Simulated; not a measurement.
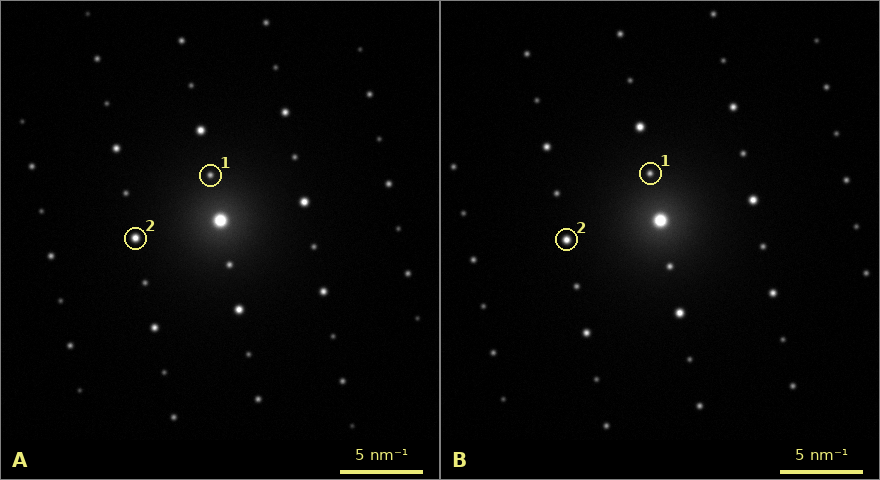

Kinematic electron diffraction patterns (200 kV, B = 0.5 Å², same scale) along [110] of the run's own cell, for the start and the end of one relaxation of LiFeN with DFT, PAW plane waves, lda, spin-orbit. k mesh 6×6×6. The start is a generated model structure, and the relaxation ends in the nearest stationary point of its symmetry, not necessarily the ground state. Spot 1 is 0 0 -1 and spot 2 is -1 1 0 in both.

Start structure:

```
Fe N Li
1.0
     1.88763    3.26946    0.00000
    -1.88763    3.26946    0.00000
     0.00000    0.00000    3.55625
Fe N Li
1 1 1
Cartesian
  0.0002 4.3592 0.0000
  0.0002 4.3592 1.7781
  0.0000 0.0000 1.7781
```

Which pattern belongs to the start structure, and which to the relaxed one?

A is the start: its cell gives d(1) = 3.556 Å, d(2) = 1.888 Å and an angle of 90.0°. B is the relaxed structure, with d(1) = 3.427 Å (-3.6 %), d(2) = 1.709 Å (-9.4 %) and 90.0°.

Summarise the relaxation behind the change.

The volume changed by -30.9 % to 10.12 Å³ an atom; with the mean shift removed, the atoms moved by up to 0.22 Å relative to the cell (Li most); the space group went from P-6m2 (No. 187) to Amm2 (No. 38); the free energy fell by 250 meV an atom. Relaxed cell: a = 2.610 Å, b = 3.636 Å, c = 3.427 Å, α = 90.00°, β = 90.00°, γ = 68.97°.

Time and hardware: the run behind this (3 atoms in its input) took 5.4 min of wall time on 2 threads of Intel Xeon Platinum 8488C (Sapphire Rapids), with a peak memory of 0.67 GiB. Command: `dft run input.yaml --threads 2 --pin off --max-ram 2560MiB --backend cpu --events-out ev --progress --plain --runs-dir out`. The host was shared with other jobs. The program was a development build.
